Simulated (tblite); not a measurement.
## Frequency calculation, with input and output: C4H10Al

The run: frequency calculation of C4H10Al, multiplicity 2. Method and program: GFN2-xTB harmonic vibrations, gas phase (tblite 0.8.0).

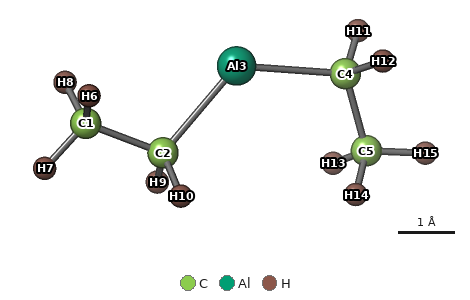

Fig. 1: The input geometry (ball-and-stick view, seen at a tilt; atoms are numbered from 1 in the order of the input). Sticks mark near contacts. Bond lengths as drawn: Al–C 2.04 Å, C–C 1.54 Å and C–H 1.09 to 1.10 Å.

## Summary

| quantity | value |
| --- | --- |
| outcome | converged |
| total energy | −397.8764 eV |
| zero-point energy | 77.8480 kcal/mol |
| hardware | 1 CPU thread, shared host |
| wall time | 0.81 s |
| peak memory | 0.63 GiB |

## Input
```
{"job": {"kind": "ir", "xc": "GFN2-xTB", "basis": "xTB"}, "charge": 0, "multiplicity": 2}
C      2.655448    -0.552073     0.739045
C      1.435339    -0.449541    -0.191837
Al    -0.126010     0.373267     0.826014
C     -1.998398     0.659496     0.080965
C     -2.220754     0.014190    -1.295054
H      2.939495     0.434966     1.108521
H      3.516671    -0.984431     0.227899
H      2.425343    -1.175776     1.604702
H      1.197463    -1.452982    -0.576306
H      1.714405     0.140440    -1.078110
H     -2.751668     0.266372     0.782872
H     -2.216883     1.736886     0.003456
H     -2.086077    -1.065522    -1.238431
H     -1.503201     0.399410    -2.019002
H     -3.225170     0.212296    -1.672730
```

The first line tells a small driver script what to run in tblite; the rest is the geometry in Å.

Launch command:
```bash
OMP_NUM_THREADS=1 python <driver script> task.json out
```

## The program's output
```
mode    cm-1     km/mol
  1       4.7      0.10
  2      36.0      0.01
  3      52.4      0.15
  4     116.1      2.74
  5     163.6      0.76
  6     172.6      1.38
  7     208.3     10.09
  8     478.1      0.37
  9     488.4     17.86
 10     492.8     26.37
 11     588.0    105.45
 12     892.2      1.38
 13     897.3      0.78
 14     954.9      5.12
 15     959.2      6.95
 16    1023.4      3.56
 17    1026.7      7.19
 18    1202.9     24.58
 19    1215.3      0.16
 20    1216.5      1.63
 21    1218.0      1.63
 22    1402.6      0.01
 23    1405.8      0.33
 24    1455.2      0.88
 25    1458.2      0.10
 26    1498.6      0.98
 27    1501.3      1.51
 28    1505.2      1.31
 29    1505.7      0.37
 30    2832.6     35.54
 31    2845.5     38.63
 32    2852.1     46.89
 33    2863.9     24.09
 34    2974.5     39.25
 35    2975.6     76.37
 36    2977.0     40.20
 37    2989.5     43.95
 38    2997.4     43.18
 39    3007.4     14.22
ZPE 325.717  H(298)-E 352.301  G(298)-E 234.309 kJ/mol  S 395.75 J/(mol K)
```

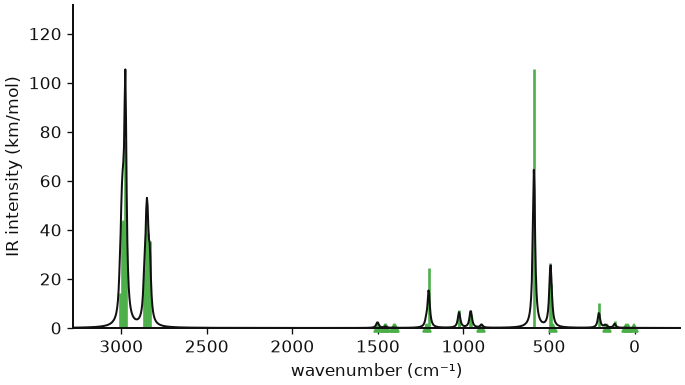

Fig. 2: Harmonic infrared spectrum, unscaled: sticks (degenerate modes added up, dark ones marked on the axis) with a Lorentzian envelope of 16 cm⁻¹ full width, scaled to the tallest stick. 39 modes from 5 to 3007 cm⁻¹, none imaginary. The strongest line is at 588 cm⁻¹ (105 km/mol).

Hardware used: one thread of Arm Neoverse N1. The machine was shared with other jobs.
